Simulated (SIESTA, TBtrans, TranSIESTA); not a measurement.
# Transport through 5 layers of Pt in Ni(100), on the host's in-plane sites, part 3 of 3

Aim: the magnetoresistance of 5 layers of Pt in Ni(100), on the host's in-plane sites. The current runs along the third cell vector; the first and last atoms are layers of the leads.

SIESTA 5.4.2, TranSIESTA 5.4.2 and TBtrans 5.4.2; PBE, numerical atomic orbitals (SZP), PseudoDojo norm-conserving files converted to PSML; Green functions with half-infinite leads (the session's first sound run).

So far, conductance (G₀): step 4 (transmission at zero bias, case parallel) 0.665.

## Step 5: The second electrode, moments turned, case antiparallel

This step: PBE, numerical atomic orbitals (SZP), PseudoDojo norm-conserving files converted to PSML; periodic bulk run (SIESTA 5.4.2).

System of this step: principal layer of the right lead, moments turned. The cell holds 4 atoms: 4 Ni. Its edges and angles: a = 2.489 Å, b = 2.489 Å, c = 7.040 Å, α = 90.0°, β = 90.0°, γ = 90.0°. The structure's axis is c.

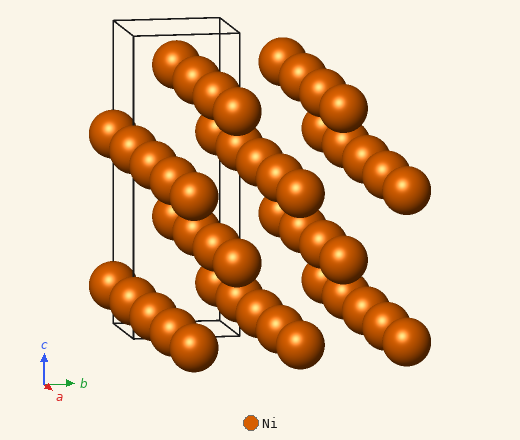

The cell of this step (nickel orange). 4×2×1 cells are drawn. Some periodic images of atoms are drawn too.

With opposed moments the two leads differ, so the upper one needs an electrode run of its own, started with the moments turned.

Contents of ELECR.fdf:

```
SystemLabel ELECR
NumberOfAtoms 4
NumberOfSpecies 2
%block ChemicalSpeciesLabel
  1 28 Ni
  2 78 Pt
%endblock ChemicalSpeciesLabel
LatticeConstant 1.0 Ang
%block LatticeVectors
  2.489016 0.000000 0.000000
  0.000000 2.489016 0.000000
  0.000000 0.000000 7.040000
%endblock LatticeVectors
AtomicCoordinatesFormat Ang
%block AtomicCoordinatesAndAtomicSpecies
  0.000000 0.000000 0.880000 1
  1.244508 1.244508 2.640000 1
  0.000000 0.000000 4.400000 1
  1.244508 1.244508 6.160000 1
%endblock AtomicCoordinatesAndAtomicSpecies
%block DM.InitSpin
  1 -0.70
  2 -0.70
  3 -0.70
  4 -0.70
%endblock DM.InitSpin
XC.Functional GGA
XC.Authors PBE
PAO.BasisSize SZP
PAO.EnergyShift 0.01 Ry
PAO.SplitNorm 0.15
Mesh.Cutoff 300 Ry
ElectronicTemperature 300 K
Spin polarized
MaxSCFIterations 200
SCF.MustConverge true
SCF.DM.Tolerance 0.0001
SCF.H.Tolerance 0.001 eV
SCF.Mixer.Method Pulay
SCF.Mixer.Weight 0.05
SCF.Mixer.History 10
WriteMullikenPop 1
%block kgrid.MonkhorstPack
  10 0 0 0.0
  0 10 0 0.0
  0 0 14 0.0
%endblock kgrid.MonkhorstPack
Diag.ParallelOverK true
TS.HS.Save true
TS.DE.Save true
```

The run is started by

```
$ OMP_NUM_THREADS=1 mpirun -n 4 siesta ELECR.fdf > antiparallel.lead2.out
```

Log:

```text
[set-up: chosen lines alone; mixer, timer, moment and ruler lines and repeats of a warning are left out throughout]
                           *  WELCOME TO SIESTA  *
reinit: Reading from file ELECR.fdf
reinit: System Label: ELECR
Semicore shell(s) with  8 electrons included in the valence for Ni
Semicore shell(s) with  8 electrons included in the valence for Pt
# WARNING: This information might be incomplete!
siesta: System type = bulk
initatomlists: Number of atoms, orbitals, and projectors:      4    52    72
redata: Spin configuration                          = collinear
redata: Mesh Cutoff                                 =   300.0000 Ry
redata: Max. number of SCF Iter                     =      200
Total number of electrons:    72.000000
siesta: k-grid: Number of k-points = 760
Attempting to read DM from file... Failed...
InitMesh: MESH = 30 x 30 x 80 = 72000
InitMesh: Mesh cutoff (required, used) =   300.000   356.892 Ry
[...]
iscf     Eharris(eV)        E_KS(eV)     FreeEng(eV)     dDmax    Ef(eV) dHmax(eV)
   scf:    1   -18248.703013   -18252.026100   -18252.039744  0.908164 -0.916941  7.677643
   scf:    2   -18253.702523   -18252.880532   -18252.894168  0.014430 -1.164714  6.784285
   scf:    3   -18256.799280   -18255.809264   -18255.823764  0.093907 -2.998150  0.242805
   scf:    4   -18255.819510   -18255.817634   -18255.832052  0.004848 -2.897383  0.325389
   scf:    5   -18255.831660   -18255.824508   -18255.838871  0.006360 -2.911064  0.051018
   scf:    6   -18255.824750   -18255.824632   -18255.838987  0.000259 -2.914185  0.040315
   scf:    7   -18255.825518   -18255.825062   -18255.839327  0.002110 -2.923123  0.009730
   scf:    8   -18255.825131   -18255.825093   -18255.839339  0.000806 -2.921349  0.008680
mix: Pulay -- inversion failed, > SVD [rank/size] 5 / 7
   scf:    9   -18255.825091   -18255.825093   -18255.839344  0.000135 -2.919965  0.003103
   scf:   10   -18255.825094   -18255.825093   -18255.839344  0.000008 -2.919868  0.002895
   scf:   11   -18255.825094   -18255.825094   -18255.839344  0.000006 -2.919789  0.002722
   scf:   12   -18255.825096   -18255.825095   -18255.839344  0.000022 -2.919781  0.002961
   scf:   13   -18255.825111   -18255.825103   -18255.839345  0.000097 -2.918422  0.000133
SCF Convergence by DM+H criterion
max |DM_out - DM_in|         :     0.0000967563
max |H_out - H_in|      (eV) :     0.0001326436
SCF cycle converged after 13 iterations
[...]
siesta: E_KS(eV) =           -18255.8251
[...]
Max    0.000000    constrained
[...]
siesta: Final energy (eV):
siesta:  Band Struct. =   -2652.409785
siesta:       Kinetic =    8688.306812
siesta:       Hartree =    5145.211612
siesta:         Edftu =       0.000000
siesta:       Eso     =       0.000000
siesta:    Ext. field =       0.000000
siesta:         Exch. =   -2220.614628
siesta:         Corr. =    -120.527815
siesta:     Bulk bias =       0.000000
siesta:   Exch.-corr. =   -2341.142442
siesta:  Ion-electron =  -19203.672402
siesta:       Ion-ion =  -10544.528682
siesta:       Ekinion =       0.000000
siesta: D3 dispersion =       0.000000
siesta:         Total =  -18255.825103
siesta:         Fermi =      -2.918422
[...]
WARNING: BASIS_ENTHALPY and BASIS_HARRIS_ENTHALPY files are deprecated. They will be removed in future releases.
[...]
Mulliken Atomic Populations:
Atom #   charge [q] valence [e]      Sz [e]  Species
     1     0.000000   18.000000   -0.715168  Ni
     2     0.000000   18.000000   -0.715168  Ni
     3    -0.000000   18.000000   -0.715168  Ni
     4    -0.000000   18.000000   -0.715168  Ni
-------------------------------------------
 Total     0.000000               -2.860673
[...]
Job completed
Job completed
```

Run time: 15 s. Hardware: 4 MPI ranks of Arm Neoverse V2, shared host; peak memory 0.7 GiB.

Numbers from this step:

```yaml
orbitals: 52
```

## Step 6: The junction at zero bias, case antiparallel

This step: PBE, numerical atomic orbitals (SZP), PseudoDojo norm-conserving files converted to PSML; open system by non-equilibrium Green functions (TranSIESTA 5.4.2).

System of this step: 5 layers of Pt in Ni(100), on the host's in-plane sites, antiparallel. The cell holds 18 atoms: 13 Ni and 5 Pt. Its edges and angles: a = 2.489 Å, b = 2.489 Å, c = 35.505 Å, α = 90.0°, β = 90.0°, γ = 90.0°. Regions: left electrode layer, 4 atoms (4 Ni); scattering region, 10 atoms (5 Ni and 5 Pt); right electrode layer, 4 atoms (4 Ni). The structure's axis is c.

Changed here: antiparallel.

Contents of DEV.fdf:

```
SystemLabel DEV
NumberOfAtoms 18
NumberOfSpecies 2
%block ChemicalSpeciesLabel
  1 28 Ni
  2 78 Pt
%endblock ChemicalSpeciesLabel
LatticeConstant 1.0 Ang
%block LatticeVectors
  2.489016 0.000000 0.000000
  0.000000 2.489016 0.000000
  0.000000 0.000000 35.504849
%endblock LatticeVectors
AtomicCoordinatesFormat Ang
%block AtomicCoordinatesAndAtomicSpecies
  0.000000 0.000000 0.880000 1
  1.244508 1.244508 2.640000 1
  0.000000 0.000000 4.400000 1
  1.244508 1.244508 6.160000 1
  0.000000 0.000000 7.920000 1
  1.244508 1.244508 9.680000 1
  0.000000 0.000000 11.822485 2
  1.244508 1.244508 14.347455 2
  0.000000 0.000000 16.872425 2
  1.244508 1.244508 19.397394 2
  0.000000 0.000000 21.922364 2
  1.244508 1.244508 24.064849 1
  0.000000 0.000000 25.824849 1
  1.244508 1.244508 27.584849 1
  0.000000 0.000000 29.344849 1
  1.244508 1.244508 31.104849 1
  0.000000 0.000000 32.864849 1
  1.244508 1.244508 34.624849 1
%endblock AtomicCoordinatesAndAtomicSpecies
%block DM.InitSpin
  1 0.70
  2 0.70
  3 0.70
  4 0.70
  5 0.70
  6 0.70
  12 -0.70
  13 -0.70
  14 -0.70
  15 -0.70
  16 -0.70
  17 -0.70
  18 -0.70
%endblock DM.InitSpin
XC.Functional GGA
XC.Authors PBE
PAO.BasisSize SZP
PAO.EnergyShift 0.01 Ry
PAO.SplitNorm 0.15
Mesh.Cutoff 300 Ry
ElectronicTemperature 300 K
Spin polarized
MaxSCFIterations 200
SCF.MustConverge true
SCF.DM.Tolerance 0.002
SCF.H.Tolerance 0.03 eV
TS.SCF.DM.Tolerance 0.0001
TS.SCF.H.Tolerance 2.205e-04 Ry
SCF.Mixer.Method Pulay
SCF.Mixer.Weight 0.05
SCF.Mixer.History 10
WriteMullikenPop 1
%block kgrid.MonkhorstPack
  10 0 0 0.0
  0 10 0 0.0
  0 0 2 0.0
%endblock kgrid.MonkhorstPack
%block TS.Elecs
  Left
  Right
%endblock TS.Elecs
%block TS.Elec.Left
  HS ELEC.TSHS
  DM-init bulk
  chemical-potential Left
  semi-inf-direction -A3
  electrode-position 1
  bulk true
  Eta 0.0001 eV
  Out-of-core true
  tbt.Out-of-core false
%endblock TS.Elec.Left
%block TS.Elec.Right
  HS ELECR.TSHS
  DM-init bulk
  chemical-potential Right
  semi-inf-direction +A3
  electrode-position end -1
  bulk true
  Eta 0.0001 eV
  Out-of-core true
  tbt.Out-of-core false
%endblock TS.Elec.Right
%block TS.ChemPots
  Left
  Right
%endblock TS.ChemPots
%block TS.ChemPot.Left
  mu V/2
  contour.eq
    begin
      C-Left
      T-Left
    end
%endblock TS.ChemPot.Left
%block TS.Contour.C-Left
  part circle
  from -130.0 eV + V/2 to -10 kT + V/2
  points 40
  method g-legendre
%endblock TS.Contour.C-Left
%block TS.Contour.T-Left
  part tail
  from prev to inf
  points 10
  method g-fermi
%endblock TS.Contour.T-Left
%block TS.ChemPot.Right
  mu -V/2
  contour.eq
    begin
      C-Right
      T-Right
    end
%endblock TS.ChemPot.Right
%block TS.Contour.C-Right
  part circle
  from -130.0 eV - V/2 to -10 kT - V/2
  points 40
  method g-legendre
%endblock TS.Contour.C-Right
%block TS.Contour.T-Right
  part tail
  from prev to inf
  points 10
  method g-fermi
%endblock TS.Contour.T-Right
TS.Elecs.Neglect.Principal true
TS.Contours.Eq.Pole 2.5 eV
%block TS.Contours.nEq
  neq
%endblock TS.Contours.nEq
%block TS.Contour.nEq.neq
  part line
  from -|V|/2 - 5 kT to |V|/2 + 5 kT
  delta 0.02 eV
  method mid-rule
%endblock TS.Contour.nEq.neq
Diag.ParallelOverK true
SaveElectrostaticPotential true
DM.UseSaveDM true
SolutionMethod transiesta
TS.Voltage 0 eV
TS.SCF.dQ.Converge false
TS.Contours.nEq.Eta 0.005 eV
```

The run is started by

```
$ OMP_NUM_THREADS=1 mpirun -n 4 siesta DEV.fdf > antiparallel.scf0.out
```

Log:

```text
[...]
initatomlists: Number of atoms, orbitals, and projectors:     18   234   394
siesta: k-grid: Number of k-points = 116
ts: Voltage                                         =    0.0000 Volts
Attempting to read DM, EDM from TSDE file... Failed...
Attempting to read DM from file... Failed...
InitMesh: MESH = 30 x 30 x 384 = 345600
[...]
iscf     Eharris(eV)        E_KS(eV)     FreeEng(eV)     dDmax    Ef(eV) dHmax(eV)
[...]
ts-scf:   18   -88604.635383   -88604.639370   -88604.639370  0.000031 -3.368920  0.017221
[...]
ts-scf:   20   -88604.623758   -88604.628688   -88604.628688  0.000047 -3.368920  0.006661
ts-q:   179.753    71.762     0.241    71.762     0.235 -0.874E-02 -0.705E+00
ts-scf:   21   -88604.623652   -88604.626150   -88604.626150  0.000027 -3.368920  0.002563
[...]
SCF Convergence by DM+H criterion
max |DM_out - DM_in|         :     0.0000272751
max |H_out - H_in|      (eV) :     0.0025631280
     Q(TS) - Q(dev)          :    -0.0087377481
SCF cycle converged after 21 iterations
Total charge                  [Q]  :    161.64297    162.34829    323.99126
Excess charge                [dQ]  : -8.73775E-03
siesta:         Total =  -77089.878825
siesta:         Fermi =      -3.368920
Job completed
```

Elapsed: 5 min, on 4 MPI ranks; peak memory 0.9 GiB.

This step gave:

```
orbitals                         : 234
excess charge of the open region : -0.00874 e
```

The open region is not held to a fixed charge; it ends 0.0087 electron under neutrality, which is small.

## Step 7: T(E) at 0 V, case antiparallel

This step: PBE, numerical atomic orbitals (SZP), PseudoDojo norm-conserving files converted to PSML; open system by non-equilibrium Green functions (TBtrans 5.4.2).

Contents of TBT.fdf:

```
TS.Voltage 0 eV
%block TBT.k
  20 0 0 0.0
  0 20 0 0.0
  0 0 1 0.0
%endblock TBT.k
%block TBT.Contour.line
  from -1.02 eV to 1.02 eV
  delta 0.04 eV
  method mid-rule
%endblock TBT.Contour.line
TBT.T.Bulk true
TBT.DOS.Gf true
TBT.T.Eig 0
TBT.Elecs.Eta 0.0001 eV
%include DEV.fdf
```

The run is started by

```
$ OMP_NUM_THREADS=1 mpirun -n 4 tbtrans TBT.fdf > antiparallel.tbt0.out
```

Log:

```text
[set-up: chosen lines alone; mixer, timer, moment and ruler lines and repeats of a warning are left out throughout]
                           *  WELCOME TO TBtrans  *
reinit: Reading from file TBT.fdf
reinit: System Label: DEV
tbt: Number of transport k-points = 202
tbt: Electronic temperature (reference)             =  300.0000 K
tbt: No applied bias
tbt:           >> Electrodes <<
tbt: >> Left
tbt:   Chemical shift                               =    0.000000 eV
tbt:   Electronic temperature                       =  300.000000 K
[...]
Left principal cell is perfect!
 Right principal cell is perfect!
Region (10): [A]-device
  [ 5 -- 14 ]
  [ 1 -- 4 ]
  [ 5 -- 7 ]
  [ 15 -- 18 ]
  [ 11 -- 14 ]
Region (4): [TRI] device region
tbt: [memory] sum of electrode and sparse: 4.015 MB
tbt: Estimated file size of DEV.TBT_UP.nc: 9.324 MB
[...]
Currents (ensure entire Fermi function window):
Left -> Right, V [V] / I [A]:  0.00000     V /  0.00000     A
Left -> Right, V [V] / P [W]:  0.00000     V /  0.00000     W
[...]
tbt: Estimated file size of DEV.TBT_DN.nc: 9.324 MB
[...]
Currents (ensure entire Fermi function window):
Left -> Right, V [V] / I [A]:  0.00000     V /  0.00000     A
Left -> Right, V [V] / P [W]:  0.00000     V /  0.00000     W
```

Wall time 90 s (4 MPI ranks); peak memory 0.26 GiB.

Numbers from this step:

```
transmission of spin up   : 0.5407
transmission of spin down : 0.5408
conductance               : 0.5309 G₀
conductance per area      : 6.64e14 S/m²
```

Each spin. The transmission by energy, zero at the Fermi level:

```tsv
energy (eV)	up	down
-1.000	0.536	0.535
-0.800	0.637	0.637
-0.760	0.680	0.678
-0.600	0.468	0.468
-0.400	0.292	0.293
-0.200	0.447	0.447
0.000	0.541	0.541
0.040	0.577	0.577
0.200	0.563	0.563
0.400	0.603	0.604
0.600	0.615	0.615
0.800	0.603	0.603
1.000	0.603	0.603
```

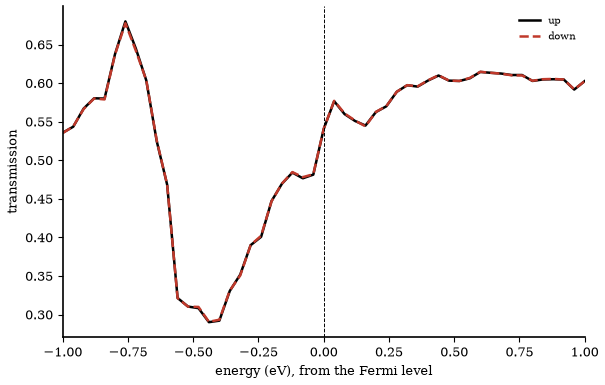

Transmission against energy.

The conductance is 0.531 G0, 20 % under that of the case parallel. Per area that is a resistance of 0.00151 Ω µm².

## Step 8: Magnetoresistance

This step: magnetoresistance from the two alignments (SIESTA post-processed).

The two alignments give the magnetoresistance, (G parallel − G antiparallel) / G antiparallel.

This step gave:

```
conductance, parallel     : 0.6652 G₀
conductance, antiparallel : 0.5309 G₀
magnetoresistance         : 25.29 %
```

## Step 9: Results

```
conductance, parallel     : 0.665 G₀
conductance, antiparallel : 0.531 G₀
magnetoresistance         : 25.3 %
```

**Reading.** Turning one lead's moments takes the conductance from 0.665 to 0.531 G0, a magnetoresistance of (0.6652 − 0.5309) / 0.5309 = 25.3 %. In the case parallel the junction passes 45 % of what the lead's channels allow. Its spin polarisation (up − down)/(up + down) at the Fermi level is -21 %, and it runs from -23 to -18 % within 0.08 eV. The geometry stands as built, unrelaxed; at zero bias the first case bears forces up to 0.60 eV/Å on atoms away from the electrode layers. In the case antiparallel T(E), summed over spins, doesn't run one way near the Fermi level; it lies from 0.95 to 1.2 within 0.08 eV. The transverse mesh and the energy step were not refined, so the conductance is not shown to be converged. TranSIESTA warns that the electrodes have fewer than the 20 k-points along the current that it recommends. The film keeps the host's in-plane lattice and layer stacking, a strained phase that need not be stable. Moments are collinear throughout. Spin-orbit coupling is left out. Of the session's 8 records, 1 is not shown: repeated electrode runs and relaxations, cycles of the same form as earlier ones, some side tests of settings, or summaries that rest on unsound runs.

[Logs are printed without paths, hosts, clocks, repeated set-up lines and the standing remarks that a program may print on its own settings, such as how far it seeks lower states.]

[Hosts, paths, dates, database ids (printed as entryN), source tags and the programs' standing remarks are cut or masked in the printed files.]

[The hand estimate by Mott's formula is printed only where it lies within 25 % of the full integral.]
